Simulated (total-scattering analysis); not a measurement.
# The surroundings of an atom in glassy 82ZrO₂–18SiO₂ (mol %)

Glassy 82ZrO₂–18SiO₂ (mol %) at 300 K, in a periodic box of 66 atoms; ab initio molecular dynamics, DFT, PBE, plane waves, PAW, Langevin thermostat, no spin, fixed volume, run in the unnamed code. The density is 4.45 g/cm³, the mean pressure 1.4 GPa. All curves are averages over 1.7 ps. Such a short run of a small cell gives bond lengths well, but not slow rearrangements or the number of rare bonds. How it was made: atoms packed at random with minimum distances, then run at 3200, 1980 and 1060 K in turn at this level with a cheaper basis. A quench of picoseconds leaves more of the melt's disorder than a real glass has.

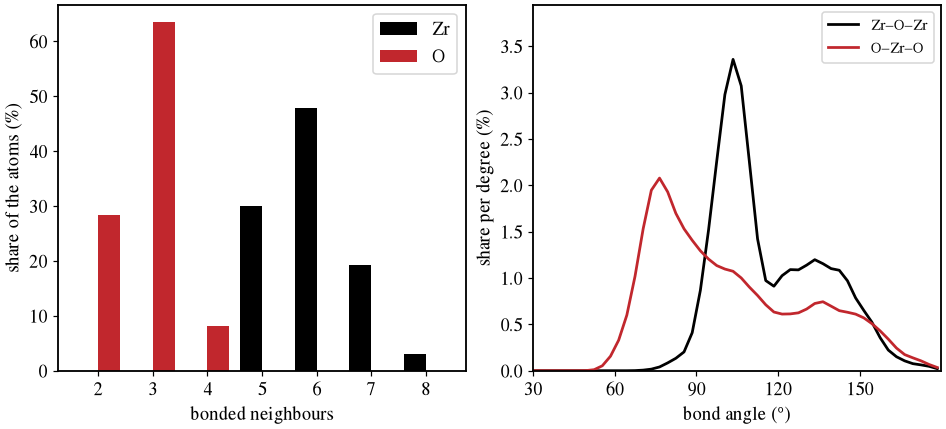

Two atoms count as bonded up to 2.10 Å for Si–O and 2.88 Å for Zr–O, each the first minimum of its pair function. Si has no bars, having too few atoms. 48 % of the Zr atoms have six neighbours (5.95 on average). 64 % of the O atoms have three neighbours (2.80 on average). The Zr–O–Zr angle is most often about 104°. The O–Zr–O angle spreads widely and is most common between 74° and 80°.

Values given without a source come from calculations.

The run (unnamed code, dynamics of 1500 steps, PBE, Zr9Si2O22, 66 atoms, k-mesh 1×1×1, cutoff 420 eV) took 6.4 min on 1 × NVIDIA GB200 (shared by up to 3 runs) with 16 threads of Arm Neoverse V2, shared host.
